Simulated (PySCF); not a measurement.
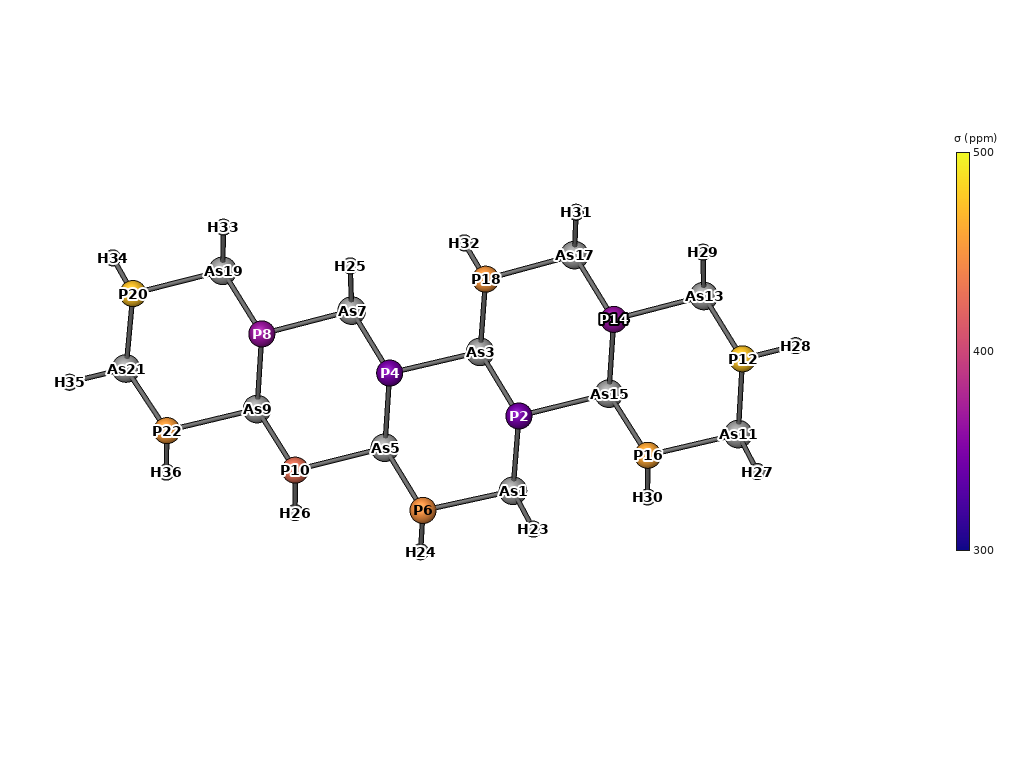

Atoms are coloured by their isotropic NMR shieldings (P only, the others grey). The geometry was computed by an optimisation with GFN2-xTB. No frequency run is at hand to confirm it as a minimum. Level of theory: GIAO KT3/pcSseg-1 NMR shielding, non-relativistic, gas phase (PySCF 2.14.0).

Give the isotropic NMR shieldings of the P atoms atom by atom.

```tsv
atom	σ (ppm)
P2	345.8
P4	347.0
P6	449.2
P8	366.3
P10	429.6
P12	475.5
P14	364.8
P16	459.5
P18	452.3
P20	474.5
P22	454.8
```

The geometry is semi-empirical. Around As, P such bond lengths and angles can be off by a tenth of an ångström or more and by several degrees, and values that hang on the shape move with them.

Timing: the KT3/pcSseg-1 NMR shielding run behind this (36 atoms in its input) took 1.8 min (wall time) on 2 threads of Arm Neoverse N1, with a peak memory of 1.2 GiB. The host was shared with other jobs, which can slow a run.
